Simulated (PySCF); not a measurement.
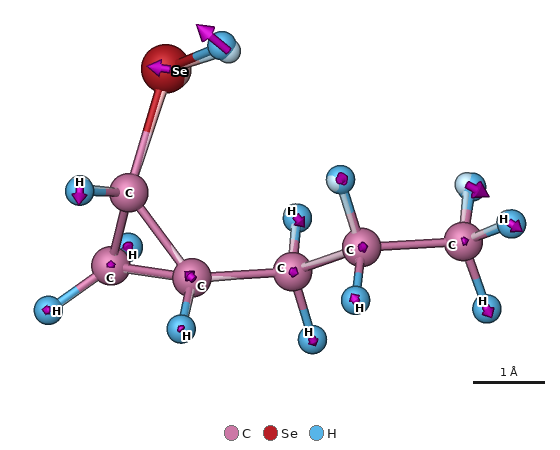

A relaxation of C6H12Se. The starting structure is drawn faded, the final one solid; purple arrows show the displacements, 5 times their true length. The two geometries are superimposed by the best rigid fit.

The picture is a ball-and-stick view, seen at a tilt.

The start comes from GFN2-xTB. Its atoms were then displaced at random by about 0.01 Å.

All numbers below come from PBE0-D3(BJ)/def2-SVP geometry optimisation, gas phase in PySCF 2.14.0, density-fitted response routines. 

What happened in the run?

The largest move after the best rigid fit is that of an H atom, 0.13 Å. Largest moves by element: H 0.13 Å, Se 0.07 Å, C 0.04 Å. Some distances before and after: C–C 1.471 → 1.506 Å, C–C 1.532 → 1.498 Å, C–H 1.062 → 1.093 Å, H–Se 1.442 → 1.473 Å. Among the angles between lasting bonds that change: C–C–H 116.9° → 113.8°, C–C–H 108.6° → 111.1°, H–C–H 110.0° → 107.6°. The energy falls by 14.8 kJ/mol in 8 geometry steps.

The PBE0-D3(BJ)/def2-SVP geometry optimisation behind this (19 atoms in its input) needed 3.7 min on one thread of Arm Neoverse N1, with a peak memory of 0.83 GiB. The host was shared, so the time is rough.
